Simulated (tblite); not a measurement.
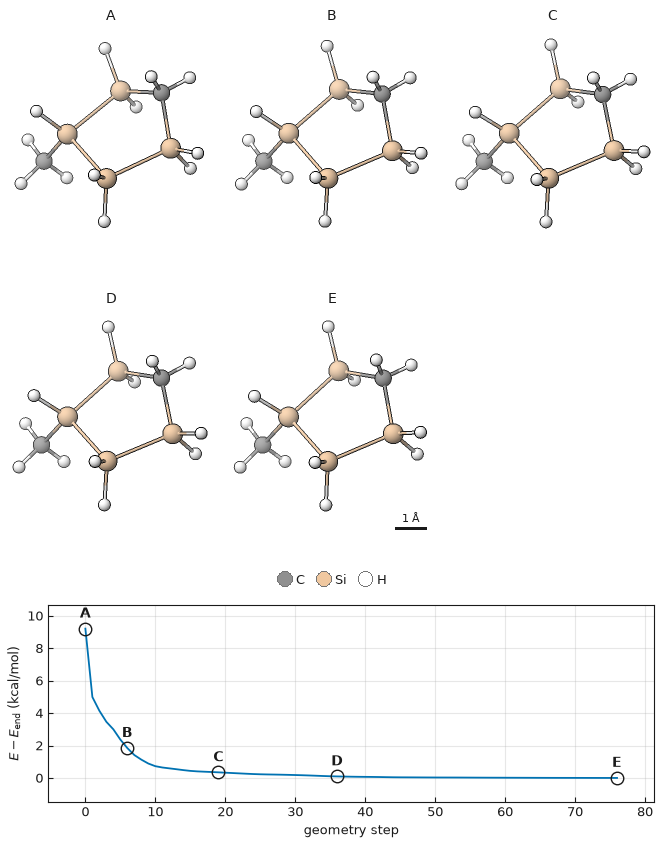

Frames of a relaxation of C₂H₁₂Si₄, marked on the history of the run. Style: ball-and-stick. Shown at a tilt.

Computed with tblite, GFN2-xTB geometry optimisation, gas phase. 

> What happens along the run?

After 76 geometry steps the energy has fallen by 9.21 kcal/mol. The largest move after the best rigid fit is that of an H atom, 0.35 Å. Largest moves by element: H 0.35 Å, Si 0.15 Å, C 0.12 Å. Some distances before and after: C–Si 1.819 → 1.907 Å, C–Si 1.845 → 1.914 Å, H–Si 1.504 → 1.478 Å, C–H 1.113 → 1.092 Å. Bond angles that change, for instance: Si–C–Si 106.5° → 116.0°, H–Si–H 111.9° → 103.1°, C–Si–H 113.1° → 104.8°. Cost: 1.1 s on 1 thread of Arm Neoverse N1, on a shared host. From step 0 to 6: a Si atom moves most (0.10 Å), energy −7.37 kcal/mol. From step 6 to 19: an H atom moves most (0.11 Å), energy −1.49 kcal/mol. From step 19 to 36: an H atom moves most (0.12 Å), energy −0.25 kcal/mol. From step 36 to 76: an H atom moves most (0.12 Å), energy −0.09 kcal/mol.
